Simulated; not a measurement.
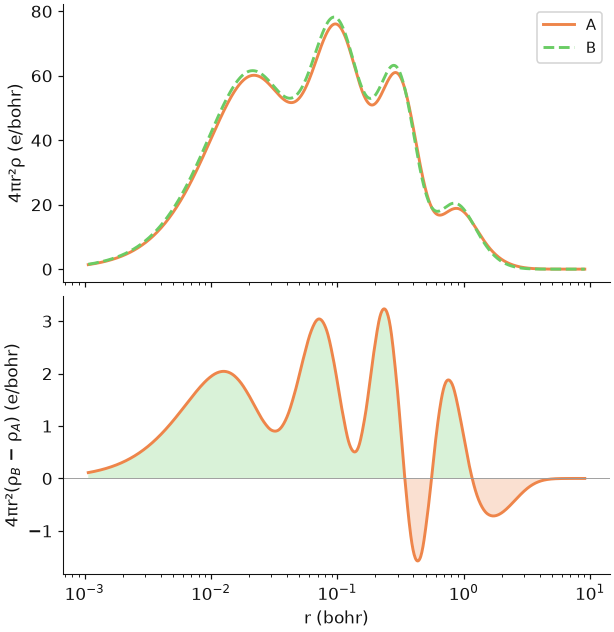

Two nuclei with the same 46 electrons, [Kr] 4d10, were computed: Ag⁺; Cd²⁺. Theory: scalar-relativistic Kohn-Sham, LDA (Slater exchange, Perdew-Wang correlation), spin-polarised, spherical densities, finite nucleus (computed with the in-house radial solver).

The plot shows both radial densities and the radial density of run B less that of run A; on the logarithmic r axis, areas aren't charges.

> Assign A and B and describe the change of the density.

A is Ag⁺; B is Cd²⁺. B holds 1.3 electrons more than A where the difference is positive (most at r = 0.24 bohr) and 1.3 electrons fewer where it is negative (most at r = 0.43 bohr), with no net change. The larger nuclear charge draws every shell in.

Run times: of two timed runs behind this, the shorter took 3.9 s of wall time and the longer 4.4 s, on one thread (processor not recorded).
